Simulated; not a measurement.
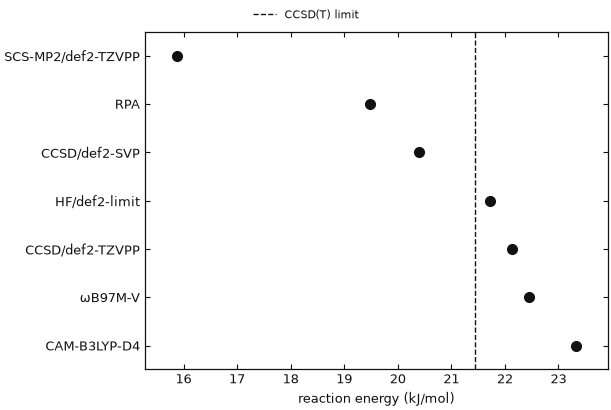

Electronic reaction energy of CH₈GaNSi (C[SiH](N)[GaH2]) + C₂H₄O (C1CO1) → C₂H₅GaO ([GaH2][CH]1CO1) + CH₇NSi (C[SiH2]N) (SMILES in brackets) at several levels (functionals in def2-TZVPP unless a basis is named), isolated molecules at PBE0-D4 triple-zeta geometries, minima by their frequencies, no zero-point or thermal terms. The line is frozen-core CCSD(T) at the basis limit (MP2 extrapolated from triple and quadruple zeta, plus CCSD(T) less MP2 in a smaller set). RPA holds a correlation term that converges slowly with the basis, so part of the distance to the limit is basis error. The distance of SCS-MP2/def2-TZVPP, CCSD/def2-SVP and CCSD/def2-TZVPP to the limit includes basis error.

> What do zero-point energy and temperature add?

Zero-point change −7.9 kJ/mol; at 298.15 K and 1 bar the CCSD(T) limit plus thermal terms gives an enthalpy of reaction of 13.1 and a free energy of 11.6 kJ/mol (harmonic PBE0-D4 modes, ideal gas).

> Give the values.

```tsv
level	kJ/mol	less CCSD(T) limit
SCS-MP2/def2-TZVPP	15.9	−5.6
RPA	19.5	−2.0
CCSD/def2-SVP	20.4	−1.1
HF/def2-limit	21.7	0.3
CCSD/def2-TZVPP	22.1	0.7
ωB97M-V	22.5	1.0
CAM-B3LYP-D4	23.3	1.9
CCSD(T) limit	21.4	0.0
```

Caveats: no scalar relativity up to krypton; outer-core shells are correlated without core-valence functions, which makes the correlated values less sure.
